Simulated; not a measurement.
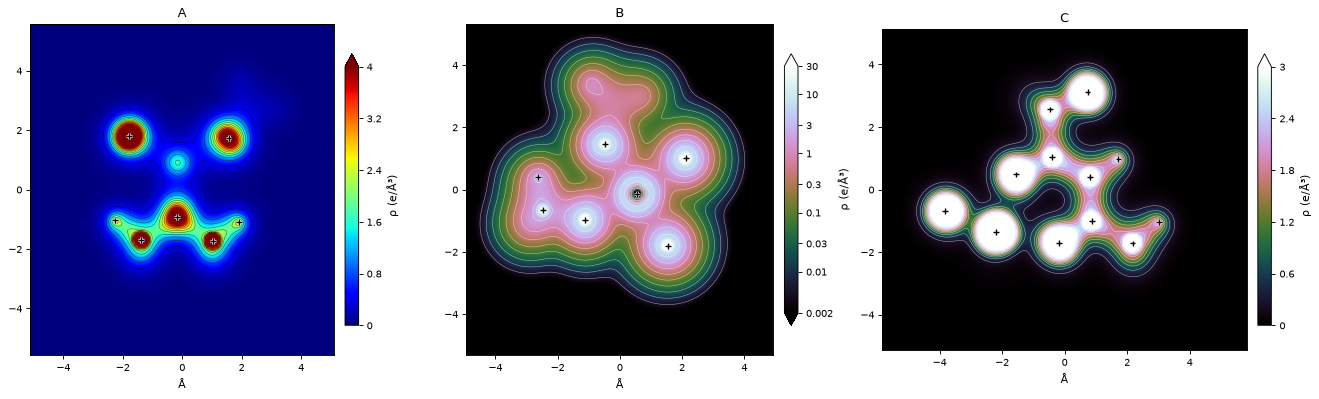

The electron density of 3 systems, each on a plane through atoms (crosses mark nuclei in the plane).

Computed with an electronic-structure code, RKS PBE0-D4/def2-TZVPP.

System 1: C4H14O6W, the plane of atoms O4, W3 and O5. Geometry: PBE0-D4/def2-TZVP; core potentials replace the inner electrons of W.

```xyz
25

C     0.1582    1.2370   -2.4295
O     0.6617    0.3546   -1.4796
W     0.0475   -0.1845    0.2470
O    -0.6196   -0.8168    1.9465
O    -0.7309    1.5917    0.3904
O    -1.6568   -0.6229   -0.4302
C    -2.9575   -0.2846   -0.0760
O     1.4613    0.4851    1.2865
C     1.5588    1.0758    2.5421
O     0.9333   -1.7803   -0.1674
C     1.8072   -2.3134   -1.1062
H     0.9368    1.4733   -3.1610
H    -0.6892    0.7798   -2.9557
H    -0.1945    2.1608   -1.9573
H    -1.4868   -1.2136    2.0366
H    -0.1740    2.3149    0.6832
H    -3.0300    0.7919    0.1100
H    -3.6361   -0.5656   -0.8855
H    -3.2732   -0.8201    0.8305
H     0.9593    0.5135    3.2652
H     2.6060    1.0833    2.8547
H     1.1969    2.1125    2.5192
H     1.4563   -3.3031   -1.4131
H     2.8064   -2.4138   -0.6700
H     1.8589   -1.6554   -1.9806
```

System 2: C6H19N3OSn, the plane of atoms C1, N2 and C3. Geometry: PBE0-D4/def2-TZVP; core potentials replace the inner electrons of Sn.

```xyz
30

C    -1.2557    2.0176   -1.8615
N    -1.3694    0.8464   -1.0293
C    -2.5600    0.8234   -0.2179
Sn    0.2854   -0.1066   -0.4202
O     1.4676   -0.2327   -1.9958
N     1.3710    0.7967    1.0074
C     2.7900    0.5354    1.0719
C     1.0316    2.1517    1.3708
N    -0.3544   -1.8735    0.2831
C    -1.0253   -2.7804   -0.6139
C     0.3842   -2.5367    1.3284
H    -1.2443    2.9571   -1.2847
H    -2.1040    2.0767   -2.5576
H    -0.3424    1.9779   -2.4598
H    -2.5876   -0.0794    0.3968
H    -2.6414    1.6943    0.4536
H    -3.4569    0.8223   -0.8532
H     1.1069   -0.7849   -2.6936
H     3.1541    0.6893    2.0971
H     3.3815    1.1851    0.4087
H     3.0105   -0.4992    0.7974
H    -0.0454    2.3188    1.2871
H     1.5384    2.9089    0.7506
H     1.3125    2.3456    2.4150
H    -1.5972   -2.2278   -1.3649
H    -1.7370   -3.4071   -0.0590
H    -0.3381   -3.4624   -1.1415
H     0.8547   -1.8019    1.9859
H     1.1689   -3.2107    0.9471
H    -0.2936   -3.1449    1.9432
```

System 3: C5H4F6O2Ti (SMILES CC1=CC(C(F)(F)F)=[O+][Ti-]([F])([F])([F])[O]1), the plane of atoms C1, C2 and C3. Geometry: PBE0-D4/def2-TZVP.

```xyz
18

C    -1.3566   -1.1493    2.1284
C    -0.4938   -0.6266    1.0323
C    -1.0047    0.2929    0.0865
C    -0.1911    0.7676   -0.9034
C    -0.7258    1.7652   -1.9340
F    -0.0307    2.8974   -1.8756
F    -0.6094    1.2625   -3.1594
F    -2.0099    2.0557   -1.7250
O     1.0352    0.4726   -1.0963
Ti    2.3224   -0.6916   -0.2035
F     2.3566   -2.4134   -0.5069
F     3.4845   -0.1735   -1.4150
F     3.1721   -0.1728    1.2342
O     0.6923   -1.0273    0.9914
H    -2.3918   -0.8287    2.0305
H    -0.9562   -0.7990    3.0837
H    -1.2997   -2.2395    2.1395
H    -2.0307    0.6192    0.1445
```

Q: Match each panel to its system.

A: Panel A is system 2, C6H19N3OSn: the plane holds C, N, O and H. C–N (1.44 Å): the density is about 2 e/Å³ at the midpoint. Panel B is system 1, C4H14O6W: the plane holds O, W, C and H. C–O (1.39 Å): the density is about 2.1 e/Å³ at the midpoint, with its minimum of 1.8 e/Å³ about 0.5 Å from C. Panel C is system 3, C5H4F6O2Ti: the plane holds C, F, O, Ti and H. C–O (1.25 Å): ρ at the midpoint is about 3 e/Å³.

Run times: 3 timed runs behind this (PBE0-D4/def2-TZVPP single point; inputs of 18 to 30 atoms) needed 2.1 to 3.5 s of wall time each, on one NVIDIA H100 GPU, with 11 threads of AMD EPYC 7R13. Launch command of the longest: `dft run in.yaml --threads 11 --pin off --events-out ev --progress --plain --max-ram 174080MiB --backend cuda --devices 0, --max-vram 75GiB`. The hosts were shared, so the times are rough. The program was a development build.
